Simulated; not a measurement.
# HF/3-21G run of C3H6O2 (SMILES CCC(=O)O)

What is the energy change on altering one bond length of C3H6O2 at HF/3-21G? 

Program for the calculation: unnamed code.

61 further runs of the same task are left out: 61 set aside as unsound or not needed. Runs told in other sessions of the task aren't counted.

## (1) The system as given

The species is C3H6O2 (11 atoms), meant as a singlet with charge 0. As SMILES, `CCC(=O)O`. The shape is that of a PBE0-D4/def2-TZVP optimisation. This is one conformer, not always the lowest.

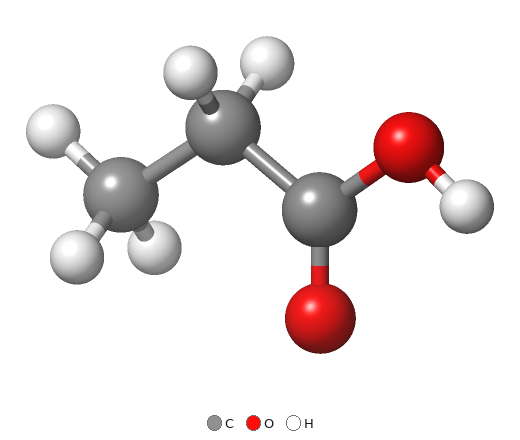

The structure, seen from a chosen angle (carbon grey, oxygen red, hydrogen white).

## (2) The energy at HF/3-21G

run.yaml

```yaml
crystal:
  periodic: [false, false, false]
  atoms:
    - {symbol: C, position_ang: [-0.783540, 1.128090, 0.546590]}
    - {symbol: C, position_ang: [0.341270, 0.117580, 0.477050]}
    - {symbol: C, position_ang: [0.234880, -0.799450, -0.706330]}
    - {symbol: O, position_ang: [-0.627890, -0.777290, -1.540880]}
    - {symbol: O, position_ang: [1.247060, -1.686370, -0.738830]}
    - {symbol: H, position_ang: [-1.752370, 0.631450, 0.613470]}
    - {symbol: H, position_ang: [-0.800920, 1.756460, -0.344810]}
    - {symbol: H, position_ang: [-0.664880, 1.771580, 1.419910]}
    - {symbol: H, position_ang: [1.320940, 0.603390, 0.424350]}
    - {symbol: H, position_ang: [0.378780, -0.510780, 1.372740]}
    - {symbol: H, position_ang: [1.106680, -2.234670, -1.523290]}
basis:
  gaussian: {orbitals: 3-21G.json}
hamiltonian: {xc: hf}
accuracy: high
output: {orbitals: {seedname: orbitals}}
```

The basis set 3-21G is read from a file made from the Basis Set Exchange's data (not shown).

Command:

```bash
$ dft run run.yaml --threads 1 --pin off --max-ram 3480MiB --events-out events.jsonl --progress --plain --runs-dir runs
```

The log of the run:

```text
Warning: RAYON_NUM_THREADS=1 ignored (pool sized by the plan → 1); use --threads N
Functional definition: HF
  name "HF"
  exchange = exact_x
  correlation = 0
1353 factors; integrals over basis functions are off by at most 1.0e-8 eV
mean field evaluation 1: about -7216.6080 eV, gradient 4.1e1 eV
mean field evaluation 2: about -7217.0333 eV, gradient 4.2e1 eV
mean field evaluation 4: about -7220.6162 eV, gradient 3.8e0 eV
mean field evaluation 8: about -7220.6782 eV, gradient 4.9e-1 eV
mean field evaluation 16: about -7220.6803 eV, gradient 4.9e-7 eV
mean field -7220.68034246 eV, -265.3551082325 hartree, gradient 2.7e-8 eV, S^2 0.000000; 0 other end points of the search recorded, 0 dependent functions left out
reference -7220.68034246 eV, -265.3551082325 hartree; 20, 20 occupied and 37, 37 virtual orbitals, 1353 factors
Total energy: -7220.68034246 eV, -265.3551082325 hartree
```

Run time: 0.6 s. Hardware: 1 thread of Arm Neoverse V2, shared host; peak memory 0.13 GiB.

## (3) The distorted shape at the same level

job.yaml

```yaml
crystal:
  periodic: [false, false, false]
  atoms:
    - {symbol: C, position_ang: [-1.593270, 1.837614, 0.572590]}
    - {symbol: C, position_ang: [-0.468460, 0.827104, 0.503050]}
    - {symbol: C, position_ang: [-0.574850, -0.089926, -0.680330]}
    - {symbol: O, position_ang: [-1.437620, -0.067766, -1.514880]}
    - {symbol: O, position_ang: [1.247060, -1.686370, -0.738830]}
    - {symbol: H, position_ang: [-2.562100, 1.340974, 0.639470]}
    - {symbol: H, position_ang: [-1.610650, 2.465984, -0.318810]}
    - {symbol: H, position_ang: [-1.474610, 2.481104, 1.445910]}
    - {symbol: H, position_ang: [0.511210, 1.312914, 0.450350]}
    - {symbol: H, position_ang: [-0.430950, 0.198744, 1.398740]}
    - {symbol: H, position_ang: [1.106680, -2.234670, -1.523290]}
basis:
  gaussian:
    orbitals: 3-21G.json
hamiltonian:
  xc: hf
accuracy: high
output:
  orbitals: {seedname: orbitals}
```

The basis set 3-21G is read from a file made from the Basis Set Exchange's data (not shown).

Command:

```bash
$ dft run job.yaml --threads 1 --pin off --max-ram 3480MiB --events-out events.jsonl --progress --plain --runs-dir runs
```

The log of the run:

```text
Warning: RAYON_NUM_THREADS=1 ignored (pool sized by the plan → 1); use --threads N
[... 4 set-up lines as earlier in the session ...]
1301 factors; integrals over basis functions are off by at most 6.9e-9 eV
mean field evaluation 1: about -7207.4938 eV, gradient 5.4e1 eV
mean field evaluation 2: about -7207.8279 eV, gradient 5.5e1 eV
mean field evaluation 4: about -7214.8600 eV, gradient 9.1e0 eV
mean field evaluation 8: about -7215.2057 eV, gradient 1.1e0 eV
mean field evaluation 16: about -7215.2298 eV, gradient 1.3e-5 eV
mean field -7215.22981400 eV, -265.1548050062 hartree, gradient 2.3e-8 eV, S^2 0.000000; 0 other end points of the search recorded, 0 dependent functions left out
reference -7215.22981400 eV, -265.1548050062 hartree; 20, 20 occupied and 37, 37 virtual orbitals, 1301 factors
Total energy: -7215.22981400 eV, -265.1548050062 hartree
```

Wall time 0.58 s (1 thread of Arm Neoverse V2, shared host); peak memory 0.12 GiB.

## (4) What came out

At HF/3-21G:

| quantity | value |
| --- | --- |
| first shape: total energy | -265.35511 Eh |
| first shape: HOMO energy | -11.97 eV |
| first shape: LUMO energy | 5.16 eV |
| first shape: HOMO–LUMO gap | 17.13 eV |
| distorted shape: total energy | -265.15481 Eh |
| distorted shape: HOMO energy | -8.82 eV |
| distorted shape: LUMO energy | 1.29 eV |
| distorted shape: HOMO–LUMO gap | 10.11 eV |
| energy change with the C3–O5 bond stretched from 1.346 to 2.423 Å | 5.451 eV |

One bond (distorted shape) is far stretched, which a spin-restricted single reference describes badly; a broken-symmetry solution may lie lower. With the C3–O5 bond stretched from 1.346 to 2.423 Å the energy rises by 5.45 eV (526 kJ/mol). The first shape isn't relaxed at this level, so the change isn't measured from a minimum. A restricted reference can't describe the breaking bond well at this length.
